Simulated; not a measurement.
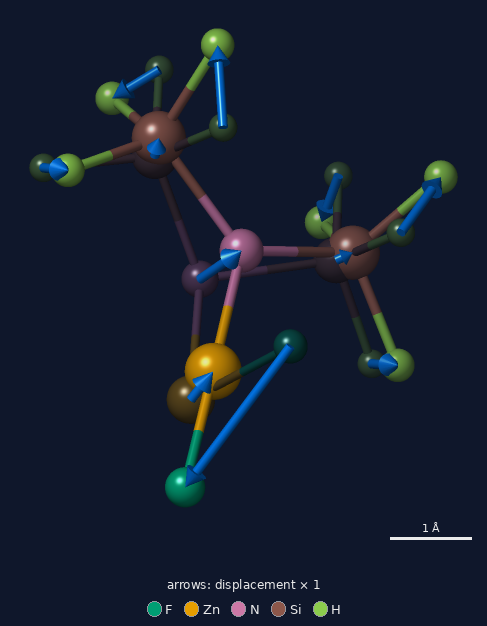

A relaxation of ZnSi2NH6F (coarse preliminary run). The starting structure is drawn faded, the final one solid; blue arrows show the displacements, at their true length. The two geometries are superimposed by the best rigid fit.

A ball-and-stick model, seen from a free direction.

The start comes from a force field.

Method: RKS PBE-D4/def2-SVP. (force threshold 0.03 eV/Å; at most 200 steps)

Which element moves most?

Fluorine: up to 2.25 Å, against 1.10 Å for hydrogen.

What did the optimiser do to the structure, and how much energy did it gain?

The atom that moves furthest after the best rigid fit is the F atom (2.25 Å). By element the largest moves are F 2.25 Å, H 1.10 Å, N 0.83 Å, Zn 0.47 Å, Si 0.29 Å. Some distances before and after: F–Zn 2.101 → 1.744 Å, N–Zn 2.043 → 1.827 Å, H–Si 1.450 → 1.509 Å, N–Si 1.803 → 1.756 Å. Bond angles that change, for instance: F–Zn–N 103.9° → 179.2°, Si–N–Si 107.3° → 123.9°, Zn–N–Si 111.3° → 118.0°. The energy falls by 56.1 kcal/mol in 23 accepted moves (24 points after the start). Largest force component: 2.8 eV/Å at the start, 0.024 eV/Å at the end. The line search rejected the trial step at point 21 of the run, counted from 0. The forces were under the threshold at step 13 (counted from 0), but the run went on from there. Cost: 24 s on 4 threads of Intel Xeon 6975P-C (shared host).
